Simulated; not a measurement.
# SrPb: from a guess to a relaxed structure

The task: take a trial cell of SrPb to zero force and stress.

Program: an electronic-structure code. Level of theory: DFT PBE, scalar-relativistic, plane waves, PAW. These are calculated values, not measurements.

2 further runs of the same task are left out: 1 that didn't finish, 1 set aside as unsound or not needed.

## Step 1: The structure to begin with

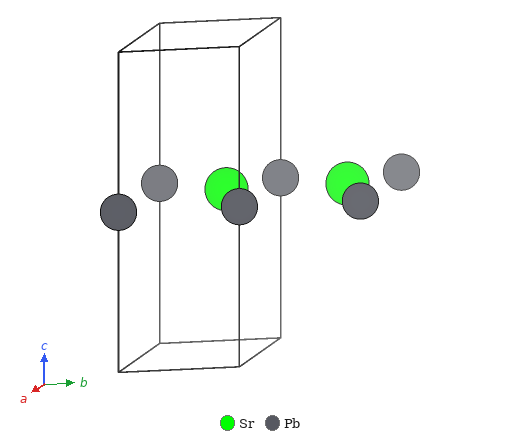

Start, viewed slightly off an axis; strontium green, lead dark grey. 1×2×1 cells are drawn. Atoms on the faces are drawn again on the opposite ones.

Structure file:

```cif
data_structure
_symmetry_space_group_name_H-M 'P-6m2'
_symmetry_Int_Tables_number 187
_cell_length_a 5.2069
_cell_length_b 5.2069
_cell_length_c 14.0000
_cell_angle_alpha 90.000
_cell_angle_beta 90.000
_cell_angle_gamma 120.000
_cell_volume 328.71
loop_
_atom_site_label
_atom_site_type_symbol
_atom_site_symmetry_multiplicity
_atom_site_Wyckoff_symbol
_atom_site_fract_x
_atom_site_fract_y
_atom_site_fract_z
_atom_site_occupancy
Sr1 Sr 1 b 0.00000 0.00000 0.50000 1
Pb1 Pb 1 f 0.66667 0.33333 0.50000 1
```

The cell is invented: random sheet by layer group and Wyckoff sites. Lengths come from tabulated atomic sizes and are only a guess.

Only a and b are periodic; c spans vacuum, so the box's volume, pressure and space group aren't properties of the sheet.

## Step 2: Probe: one point on a coarse mesh

The input, input.yaml:

```yaml
crystal:
  lattice:
    - [5.206902, 0.0, 0.0]
    - [-2.603451, 4.509309, 0.0]
    - [0.0, 0.0, 14.0]
  atoms:
    - { symbol: Sr, position: [0.33333333, 0.66666667, 0.5] }
    - { symbol: Pb, position: [0.0, 0.0, 0.5] }
  periodic: [true, true, false]
basis:
  ecutwfc: 420
kpoints:
  mp_grid: { grid: [6, 6, 1] }
hamiltonian:
  xc: pbe
scf:
  occupations: { method: gaussian, width: 0.1 }
  lower_state_search: "off"
output:
  forces: true
  stress: true
  eigenvalues: true
```

On the command line:

```sh
dft run input.yaml --threads 1 --pin off --max-ram 2048MiB --backend cpu --events-out ev --progress --plain --runs-dir out
```

Output (excerpt; [...] marks lines left out):

```text
Warning: crystal.periodic: the lattice vector that does not repeat stood 0.000° off the slab's normal, 14.000 Å along it as the deck builds it. The run solves the slab on a vector along the normal, 23.800 Å long, with every atom where it was (on the deck's vector they left 14.00 Å outside [...]
Warning: RAYON_NUM_THREADS=1 ignored (pool sized by the plan → 1); use --threads N
[...]
Pseudopotentials: kind: paw
Pseudopotential: Sr, paw, valence charge 10, recommended cutoff 420 eV (normal), Sr.paw
Pseudopotential: Pb, paw, valence charge 14, recommended cutoff 420 eV (normal), Pb.paw
Functional definition: PBE
[...]
Crystal: 2 atoms, lattice volume = 558.813 Å³
Basis set: ecut = 420 eV, 10873 PW (Γ), exchange–correlation on 72×72×320 points (8 copies of the dense FFT grid, shifted against one another)
[...]
SCF iter   9: F=-15448.835404 eV  HF=-15448.835404 eV  |F-HF|=2.23e-7  |Δ(HF+E_count)|=   2.14e-6  Δρ=2.45e-6  dr2=5.51e-8  ethr=4.17e-10  ⟨swp⟩=12.6  Hψ=961  notcnv=0
[...]
SCF converged after 9 iterations
Free energy (F): -15448.835404 eV
[...]
E sigma→0 (E₀):  -15448.811695 eV
Entropy (-TS):   -0.047419 eV (-23.709 meV/atom)
Fermi energy:    -3.972502 eV
[...]
--- Forces (eV/Å), atoms counted from 1 ---
  atom   1  Sr     0.00000000    -0.00000000     0.00000000
  atom   2  Pb    -0.00000000     0.00000000    -0.00000000
[...]
--- 2D stress c σ (N/m, compression-positive) ---
        2.254530       0.000000       0.000000
        0.000000       2.254530       0.000000
        0.000000       0.000000       0.000000
  P = ½ c Tr σ = 2.2545 N/m
--- Band table (eV; the first three rows and the last of 7) ---
  k-point 0: bands = ["-39.8466", "-22.0637", "-22.0637", "-21.9366", "-20.3881", "-20.3881", "-20.3722", "-20.3477", "-20.3477", "-12.1806", "-4.2786", "-4.2786", "-4.1260", "-2.3078", "-0.4426", "-0.4426"]
[...]
```

It took 9.6 s on 1 thread of Arm Neoverse V1, shared host; peak memory 0.51 GiB.

From the probe: largest force 0.00 eV/Å, gap on this mesh none (metal). A guess like this is first relaxed loosely on the coarse mesh.

(Part 1 of 3 ends here.)
